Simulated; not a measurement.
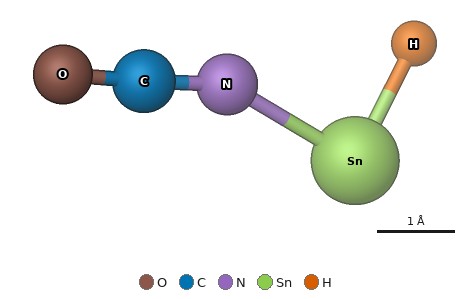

The input geometry (ball-and-stick view, seen at a tilt). Sticks mark near contacts. Bond lengths as drawn: C–N 1.21 Å, C–O 1.17 Å, H–Sn 1.78 Å and N–Sn 2.07 Å.

**CHNOSn: single-point calculation**

CHNOSn, computed with CCSD(T)/def2-SVP, RHF, core potentials def2-SVP.

The geometry was optimised with PBE0/def2-SVP.

The input:
```yaml
crystal:
  periodic: [false, false, false]
  atoms:
    - {symbol: O, position_ang: [1.830966, -2.051317, 1.088123]}
    - {symbol: C, position_ang: [1.042982, -1.241855, 0.775418]}
    - {symbol: "N", position_ang: [0.236236, -0.391079, 0.496290]}
    - {symbol: Sn, position_ang: [-1.080310, 0.555620, -0.787639]}
    - {symbol: H, position_ang: [-1.513173, 1.765631, 0.448608]}
basis:
  gaussian:
    orbitals: def2-SVP
scf:
  omitted_lower_state_checks: [cluster_reference, increment]
correlation:
  method: ccsd_t
  frozen_orbitals: {C: 1, H: 0, "N": 1, O: 1, Sn: 4}
```

Launch command:
```bash
dft run in.yaml --threads 1 --pin off --max-ram 3480MiB --events-out events.jsonl --progress --plain --runs-dir runs
```

Log:
```
Functional definition: HF
  name "HF"
  exchange = exact_x
  correlation = 0
these checks for a lower state are left out or cut short: cluster_reference, increment
809 factors; integrals over basis functions are off by at most 7.6e-4 eV
mean field evaluation 1: about -10364.6646 eV, gradient 3.5e1 eV
mean field evaluation 2: about -10364.7730 eV, gradient 3.5e1 eV
mean field evaluation 4: about -10367.3083 eV, gradient 2.6e0 eV
mean field evaluation 8: about -10367.3421 eV, gradient 1.7e-1 eV
mean field -10367.34227800 eV, -380.9928014794 hartree, gradient 1.6e-6 eV, S^2 0.000000; 0 other end points of the search recorded, 0 dependent functions left out
7 core orbitals not correlated: weight in the atoms' cores, before any rotation towards them, 1.000 or more for the frozen orbitals, at most 0.000 for the correlated occupied ones
reference -10367.34227800 eV, -380.9928014794 hartree; 15, 15 occupied and 51, 51 virtual orbitals, 809 factors
second order -14.89533023 eV of doubles, -0.00000000 eV of singles
cycle   1  -14.58726748 eV  change    3.1e-1 eV  update   1.3e-1
cycle   2  -15.15611755 eV  change   -5.7e-1 eV  update   4.6e-2
cycle   3  -15.30522654 eV  change   -1.5e-1 eV  update   2.3e-2
cycle   4  -15.29662983 eV  change    8.6e-3 eV  update   5.6e-3
cycle   5  -15.29414037 eV  change    2.5e-3 eV  update   3.2e-3
cycle   6  -15.29543944 eV  change   -1.3e-3 eV  update   1.1e-3
cycle   7  -15.29530219 eV  change    1.4e-4 eV  update   6.2e-4
cycle   8  -15.29498075 eV  change    3.2e-4 eV  update   2.6e-4
cycle   9  -15.29505742 eV  change   -7.7e-5 eV  update   9.4e-5
cycle  10  -15.29510469 eV  change   -4.7e-5 eV  update   3.6e-5
cycle  11  -15.29506522 eV  change    3.9e-5 eV  update   1.4e-5
cycle  12  -15.29507631 eV  change   -1.1e-5 eV  update   5.9e-6
perturbative correction -0.62623869 eV, -0.0230138472 hartree
Total energy: -10383.26359300 eV, -381.5778990138 hartree
Checks for a lower state left out: cluster_reference, increment
```

Summary:

```json
{"quantity": "outcome", "value": "converged"}
{"quantity": "total energy", "value": "−381.577899 hartree"}
{"quantity": "SCF energy", "value": "−380.992801 hartree"}
{"quantity": "MP2 energy", "value": "−381.540195 hartree"}
{"quantity": "CCSD energy", "value": "−381.554885 hartree"}
{"quantity": "correlation energy", "value": "−0.585098 hartree"}
{"quantity": "(T) correction", "value": "−0.023014 hartree"}
{"quantity": "basis functions", "value": "73"}
{"quantity": "T1 diagnostic", "value": "0.016"}
{"quantity": "SCF solution under orbital rotations", "value": "stable"}
{"quantity": "hardware", "value": "1 thread of Arm Neoverse V1, 24 GiB of memory available, shared host"}
{"quantity": "wall time", "value": "6 s"}
{"quantity": "peak memory", "value": "0.22 GiB"}
```
